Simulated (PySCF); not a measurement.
# C6H8OSSi: what the fields show

Input file:

```
{"job": {"kind": "uv", "xc": "B3LYP", "basis": "def2-SVPD", "ip": true, "dynamic": true}, "charge": 0, "multiplicity": 1}
Si     3.331100     0.523455     0.038004
O      1.853162    -0.145610    -0.397814
C      1.632391    -1.263410    -1.117981
C      0.388068    -1.677394    -1.410859
C     -0.850306    -1.037614    -1.029697
C     -2.123578    -1.476301    -1.341936
C     -3.148287    -0.640387    -0.830785
C     -2.647866     0.428908    -0.133514
S     -0.931484     0.424756    -0.092552
H      4.108443    -0.447110     0.864691
H      4.118221     0.862864    -1.184744
H      3.001870     1.743312     0.816324
H      2.511466    -1.824138    -1.458236
H      0.295349    -2.592864    -1.999280
H     -2.301452    -2.380525    -1.926459
H     -4.214547    -0.821341    -0.972951
H     -3.203090     1.224142     0.362590
```

Launched as:

```sh
OMP_NUM_THREADS=1 python probes_run.py task.json out
```

Geometry: PBE0-D3(BJ)/def2-SVP.

Level of theory: B3LYP/def2-SVPD, SCF density, gas phase (PySCF 2.14.0).

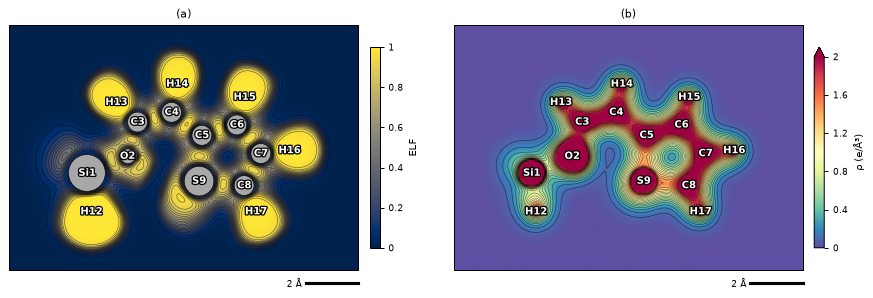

Figure 1. (a) ELF; (b) electron density on the plane of atoms O2, C3 and C4. Grey discs cover the atomic cores in the ELF map.

Q: Read the bonding off the picture.

A: The plane passes through Si, O, C, S and H nuclei. C–C (1.34 Å): ρ at the midpoint is about 2.3 e/Å³; the ELF peaks at about 0.95 between the atoms: a multiple bond. C–O (1.35 Å): ρ is about 2.3 e/Å³ halfway, with its minimum of 1.9 e/Å³ about 0.5 Å from C; the ELF peaks at about 0.90 between the atoms, as expected for a polar covalent bond. Si–O (1.68 Å): ρ at the midpoint is about 1 e/Å³; the ELF peaks at about 0.90 between the atoms: a shared but strongly polarised pair. C–S (1.72 Å): the density is about 1.5 e/Å³ at the midpoint; the ELF peaks at about 0.95 between the atoms, as expected for a covalent bond. C–H (1.09 Å): ρ at the midpoint is about 2 e/Å³; the ELF climbs to about 1 towards the hydrogen, as it does in any bond to H: an ordinary covalent bond to hydrogen. The ELF also peaks beside S9, away from the bonds: lone-pair regions.

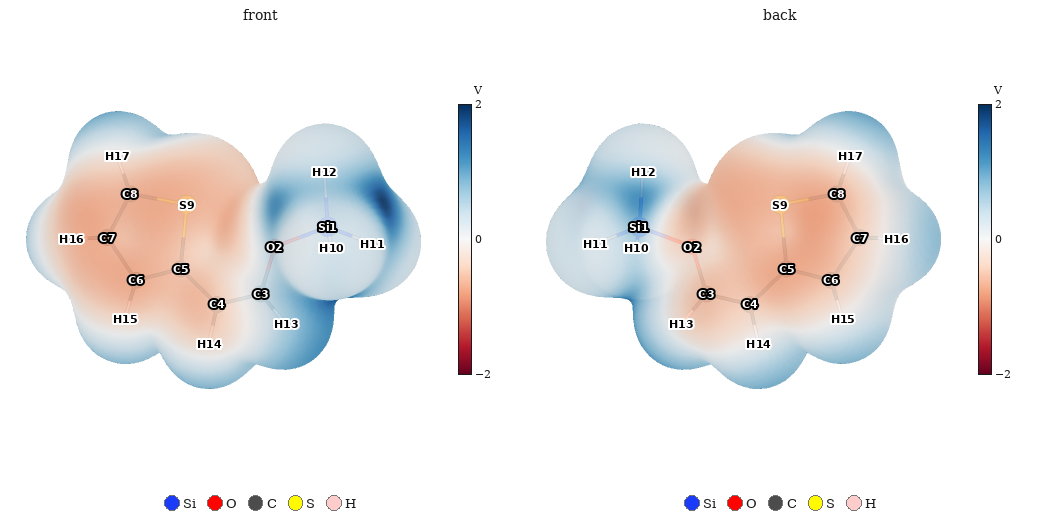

Figure 2. The electrostatic potential painted on the density surface at 0.002 e/bohr³, seen from the front and from behind; the colour scale runs from red (negative) to blue (positive).

Q: Where is the surface potential most negative and most positive?

A: The most negative region (about −0.8 V) lies over the π face of C5, C6, C7 and C8, the most positive (about +1.8 V) over Si1.

Q: How polar is the molecule by this calculation?

A: Its dipole moment is 1.32 D.

Time and hardware: the TDDFT B3LYP/def2-SVPD run behind this (17 atoms in its input) took 3 min (wall time) on one thread of Arm Neoverse V1, with a peak memory of 1 GiB. The host was shared, so the time is rough.
